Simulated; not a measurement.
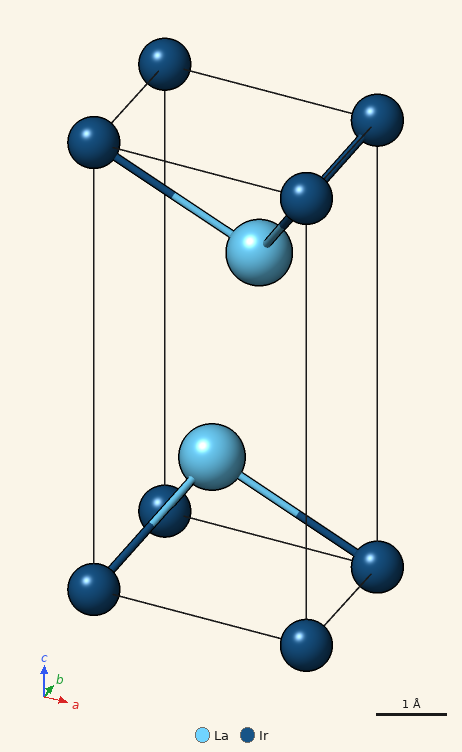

Crystal structure, ball-and-stick style, seen slightly off an axis. The wireframe shows the conventional unit cell. Cell: a = 4.27 Å, b = 4.27 Å, c = 6.72 Å, α = 90.00°, β = 90.00°, γ = 120.00°.

Origin of the cell: a structure type filled with these elements by a generator (whether the compound takes this form wasn't checked). Earlier steps of the study may have refined or changed the cell and positions. It was run through an electronic-structure code as a DFT input.

> Notes on the structure:

The material is La2Ir. It is primitive hexagonal, space group P-3m1 (No. 164). Cell content 2 La, 1 Ir; Z = 1. Around each La lie three Ir in a trigonal pyramidal arrangement at about 2.9 Å. Each Ir atom is coordinated by six La in a distorted octahedral arrangement at about 2.9 Å. The bonds build La2Ir layers parallel to (001).

The calculation used DFT PBE, scalar-relativistic, plane waves, PAW, with a 420 eV plane-wave basis, k-points on a 12×12×8 grid, Gaussian smearing of 0.1 eV, no spin polarisation.

> What is the electronic character?

A metal: bands cross the Fermi level.

> State the Bader charges by element.

La +0.97 e; Ir -1.95 e.

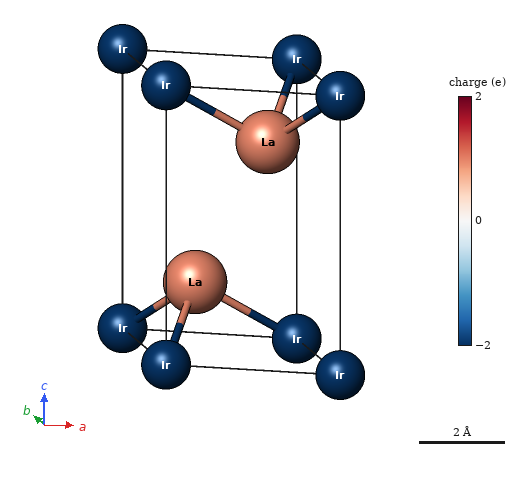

The atoms coloured by those charges. The run's cell of 3 atoms is drawn.

> Are forces and stress small enough to call this relaxed?

Yes. All forces vanish to within 0.01 eV/Å. The pressure is 0.0 GPa, close to zero.

The PBE single point behind this (3 atoms in its input) needed 28 s on one thread of AMD EPYC 9R45 (Zen 5), with a peak memory of 0.77 GiB. Launch command: `dft run input.yaml --threads 1 --pin off --max-ram 3072MiB --backend cpu --events-out ev --progress --plain --runs-dir out`. The host was shared, so the time is rough. The program was a development build.
